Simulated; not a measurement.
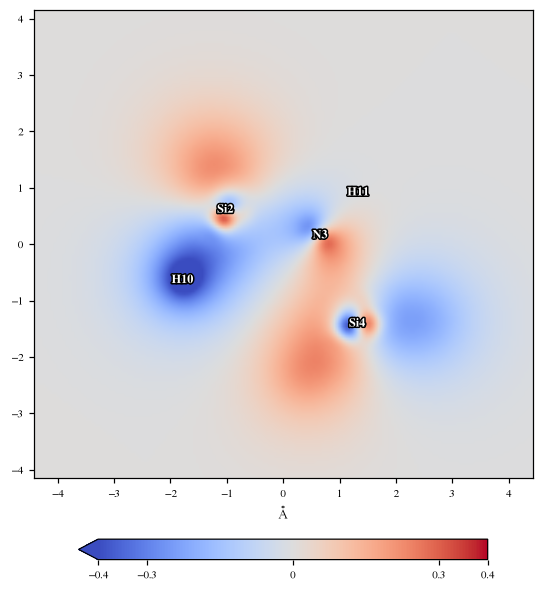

The picture shows: CH8FNSi2 (SMILES C[SiH2]N[SiH2]F). The HOMO−1 on the plane of atoms Si4, N3 and H11 (values in Å⁻³ᐟ²; the overall sign is arbitrary).

Geometry: PBE0-D4/def2-TZVP.

The calculation used RKS PBE0-D4/def2-TZVPP.

```yaml
atoms:
  - { symbol: C, position_ang: [-0.4688, -0.0730, 2.0870] }
  - { symbol: Si, position_ang: [0.1781, 0.8721, 0.6168] }
  - { symbol: N, position_ang: [-0.4082, 0.2517, -0.8972] }
  - { symbol: Si, position_ang: [0.4352, -0.6717, -2.0543] }
  - { symbol: F, position_ang: [0.4182, -2.2402, -1.7209] }
  - { symbol: H, position_ang: [-0.0730, 0.3448, 3.0168] }
  - { symbol: H, position_ang: [-0.1776, -1.1243, 2.0305] }
  - { symbol: H, position_ang: [-1.5598, -0.0246, 2.1371] }
  - { symbol: H, position_ang: [-0.2151, 2.3027, 0.7473] }
  - { symbol: H, position_ang: [1.6592, 0.7728, 0.5423] }
  - { symbol: H, position_ang: [-1.4011, 0.3511, -1.0606] }
  - { symbol: H, position_ang: [-0.2236, -0.5295, -3.3729] }
  - { symbol: H, position_ang: [1.8569, -0.2667, -2.0571] }
```

### Describe this orbital and give its energy.

By Hirshfeld shares it lies mainly on Si2 (about 20 %), Si4 (about 15 %), H12 (about 15 %), H10 (about 15 %), H13 (about 10 %) and H9 (about 10 %). Its energy is −9.18 eV.

The PBE0-D4/def2-TZVPP single point behind this (13 atoms in its input) took 2.1 s on 4 threads of Intel Xeon Platinum 8581C. The command was `dft run in.yaml --threads 4 --pin off --events-out ev --progress --plain --max-ram 10444MiB`. The host was shared with other jobs. The program was a development build.
